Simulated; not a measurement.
# How bonds meet in B₂O₃ glass

A B₂O₃ glass at 1.94 g/cm³. 85 atoms were held at 3000 K as a melt, then quenched to 300 K at 10 K/ps, with Guillot and Sator's pair potential (2007) with the boron terms of Wang and co-workers (2018). After that cell and atoms were relaxed with PBE, which took the density from 1.80 to 1.94 g/cm³.

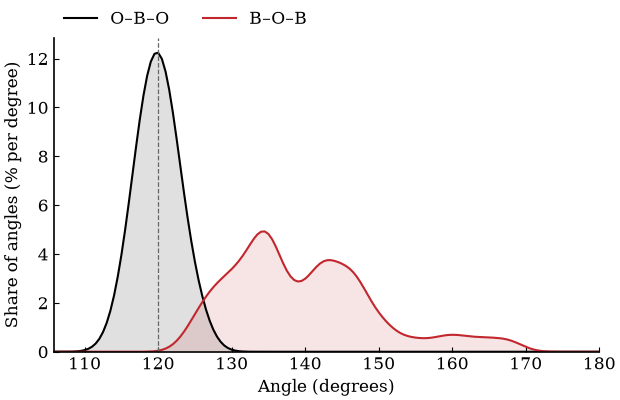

The O–B–O angles average 119.9° with a standard deviation of 2.5°; every B atom has three neighbours, and a flat triangle has 120.0° (dashed). The B–O–B angles average 139.8° with a standard deviation of 9.9°. So the units are much alike, while the way they join varies: that is where the disorder of the network sits. Real B₂O₃ glass holds many flat rings of three boron atoms (boroxol rings); in this cell there are none. The curves are smoothed by 2°.

Unless a measurement is named, the values are calculated.

Cost of the run (cell relaxation, PBE, B2O3, 85 atoms, k-mesh 1×1×1, cutoff 420 eV): 2.6 min of wall time on 4 threads of Arm Neoverse V2, shared host.
